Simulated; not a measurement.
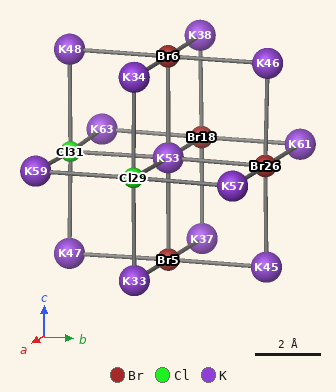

This is the input geometry for a relaxation of a crystal of Br26Cl6K32 (a generated structure, set up in P1). Style: ball-and-stick. Shown: the atoms within 5.0 Å of the atom that moves most (axes of the cell of the calculation), slightly off an axis.

These are results of DFT, PBEsol, PAW, plane waves, not measurements.

Set-up: plane-wave cutoff 420 eV; k-point mesh 1 × 1 × 1; mesh shifted by (0.25, 0.25, 0.25); no spin polarisation; cell relaxed at fixed shape; force threshold 0.03 eV/Å; at most 80 steps.

```
Br Cl K
1.0
    12.98358    0.00000    0.00000
     0.00000   12.98358    0.00000
     0.00000    0.00000   12.98358
Br Cl K
26 6 32
Direct
  0.24828 0.99734 0.99858
  0.25351 0.00080 0.50044
  0.25078 0.50066 0.99969
  0.25174 0.50235 0.50048
  0.74770 0.00029 0.00059
  0.75076 0.00062 0.50042
  0.75113 0.49851 0.99950
  0.74725 0.49901 0.49845
  0.99782 0.25103 0.00160
  0.99873 0.25125 0.50012
  0.49850 0.25120 0.99904
  0.50110 0.25046 0.49924
  0.49631 0.74973 0.00105
  0.49948 0.74846 0.49858
  0.00085 0.00205 0.74808
  0.99913 0.49647 0.24943
  0.00142 0.49827 0.74820
  0.49991 0.00046 0.24973
  0.50011 0.00008 0.74963
  0.49804 0.50067 0.24928
  0.49981 0.50199 0.74991
  0.25155 0.25189 0.25012
  0.25004 0.25033 0.74914
  0.25066 0.74954 0.24922
  0.24861 0.75082 0.75284
  0.75220 0.24740 0.24890
  0.00122 0.75047 0.99879
  0.99502 0.75044 0.49826
  0.00064 0.99764 0.25377
  0.74839 0.25260 0.75026
  0.75072 0.75322 0.24897
  0.74910 0.75315 0.75045
  0.00036 0.99988 0.00143
  0.99933 0.99912 0.50051
  0.99987 0.50046 0.99981
  0.00156 0.50205 0.49822
  0.49831 0.00114 0.00035
  0.50029 0.99688 0.49969
  0.50061 0.49928 0.00159
  0.49956 0.50113 0.49776
  0.24936 0.25115 0.99987
  0.24839 0.24921 0.50023
  0.24993 0.75002 0.00214
  0.24896 0.75164 0.49830
  0.75023 0.24958 0.00025
  0.74687 0.25140 0.50006
  0.75084 0.75084 0.99877
  0.74937 0.75059 0.49999
  0.25260 0.99913 0.25099
  0.24846 0.99860 0.74931
  0.25190 0.49965 0.25018
  0.24811 0.49833 0.74942
  0.74781 0.00004 0.25057
  0.74996 0.99814 0.74964
  0.75162 0.50169 0.24888
  0.74898 0.50204 0.74986
  0.00209 0.24950 0.25152
  0.99884 0.24859 0.74809
  0.99988 0.74983 0.25255
  0.00152 0.75112 0.74830
  0.49926 0.25006 0.24977
  0.49917 0.24886 0.75078
  0.49900 0.74790 0.25148
  0.49907 0.74775 0.75194
```

Q: Predict the outcome.

A: The largest moves relative to the cell, 0.12 Å, are those of K53 and K59. K53 goes along [3 −2 0]. By element the largest moves are K 0.12 Å, Br 0.07 Å, Cl 0.05 Å. The volume changes by +0.2 %, with a = b = c 12.984 → 12.991 Å (+0.1 %). Among the contacts that change: Cl31–K59 3.236 → 3.138 Å, Br26–K53 3.212 → 3.308 Å, Cl29–K33 3.276 → 3.182 Å, Br18–K53 3.219 → 3.305 Å. Among the angles between lasting bonds that change: Br18–K53–Br26 90.9° → 87.9°, Cl29–K53–Cl31 88.8° → 91.5°, Br6–K53–Cl29 88.6° → 90.9°. The space group (tolerance 0.01 Å) goes from P1 (No. 1) to Pm (No. 6). Over 3 geometry steps the energy falls by 2.8 meV per atom. The largest force component goes from 0.18 to 0.015 eV/Å. Pressure: 0.07 GPa at the start and 0.01 GPa at the end.

Step by step:

| step | E − E(0), meV/atom | largest force component, eV/Å | pressure, GPa | volume, Å³/atom |
| --- | --- | --- | --- | --- |
| 0 | 0.00 | 0.1832 | 0.07 | 34.198 |
| 1 | -2.36 | 0.0850 | 0.00 | 34.296 |
| 2 | -2.83 | 0.0147 | 0.01 | 34.260 |
| 3 | -2.84 | 0.0147 | 0.01 | 34.260 |

The end point in the same view:

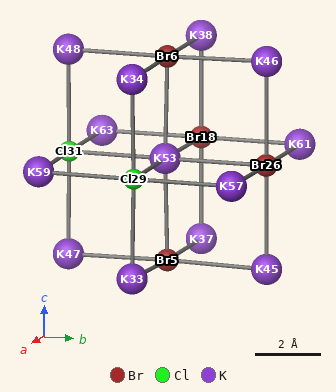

Time and hardware: the run behind this (64 atoms in its input) took 4.4 s of wall time on one NVIDIA GB200 GPU, with 8 threads of Arm Neoverse V2. Launch command: `dft run in.yaml --threads 8 --pin off --max-ram 118750MiB --runs-dir r --events-out ev --progress --plain --backend cuda --devices 0, --max-vram 170GiB`. The host was shared with other jobs. The program was a development build.
